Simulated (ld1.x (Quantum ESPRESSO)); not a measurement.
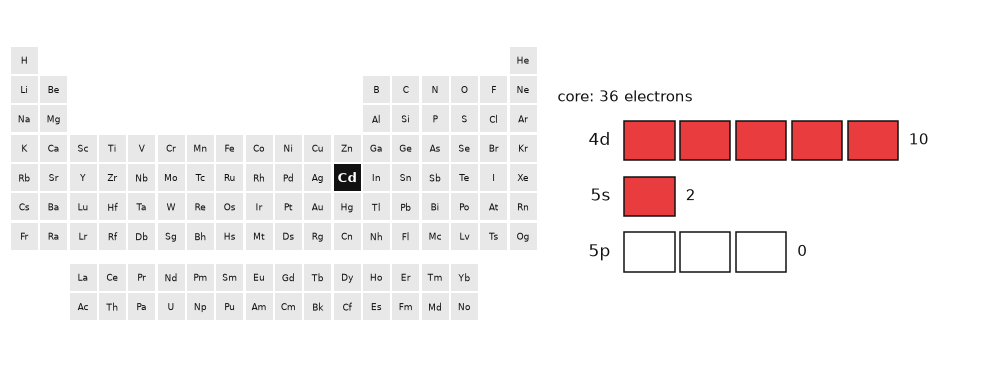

Figure 1. Left, the place of cadmium in the periodic table; right, the valence shells of the reference configuration: a box for each of the 2l + 1 orbitals, shaded by the share of the shell that is filled, with the electron count at the right. The shells are those of the unaltered input.

Run report: Cd, pseudopotential generation

- system: cadmium (Cd, Z = 48), core [Kr], reference valence 4d10 5s2 5p0, valence charge 12. (This line and the method describe the unaltered input from which the odd one was made.)
- method: RRKJ potential, BLYP, scalar-relativistic, made with ld1.x (Quantum ESPRESSO) 7.5

**Input**
```
 &input
   title='Cd', zed=48., rel=1, dft='BLYP', iswitch=3,
   config='[Kr] 4d10 4f-2 5s2 5p0',
   nld=4, rlderiv=3.15, eminld=-3.0, emaxld=5.0, deld=0.02
 /
 &inputp
   pseudotype=2, tm=.false., rho0=0.001, lloc=-2,
   nlcc=.true.,
   file_pseudopw='Cd.UPF', file_wfcaegen='ae.wfc', file_wfcncgen='nc.wfc', file_beta='beta', file_chi='chi'
 /
4
5S  1  0   2.00   0.00  2.50  2.50  0.0
5P  2  1   0.00   0.00  2.90  2.90  0.0
4D  3  2  10.00   0.00  1.90  1.90  0.0
4F  4  3  -2.00   0.45  2.80  2.80  0.0
 &test
   configts(1)='4d10 5s2 5p0'
 /
```

Command:
```bash
ld1.x < Cd.in > Cd.out
```

**The program's output**
```
     Program LD1 v.7.5

 %%%%%%%%%%%%%%%%%%%%%%%%%%%%%%%%%%%%%%%%%%%%%%%%%%%%%%%%%%%%%%%%%%%%%%%%%%%%%%
     Error in routine ld1_readin (1):
     rcloc must be positive
 %%%%%%%%%%%%%%%%%%%%%%%%%%%%%%%%%%%%%%%%%%%%%%%%%%%%%%%%%%%%%%%%%%%%%%%%%%%%%%

     stopping ...
```

**What the run reported**

- outcome: refused by the program
- hardware: 1 CPU thread, shared host

**Diagnosis**

One thing in this input was made wrong on purpose: rcloc left out although the local part is a smoothed all-electron potential. The generator stopped with the message “ld1_readin: rcloc must be positive”.

The calculation behind this lasted 0.52 s of wall time on one thread (processor not recorded).
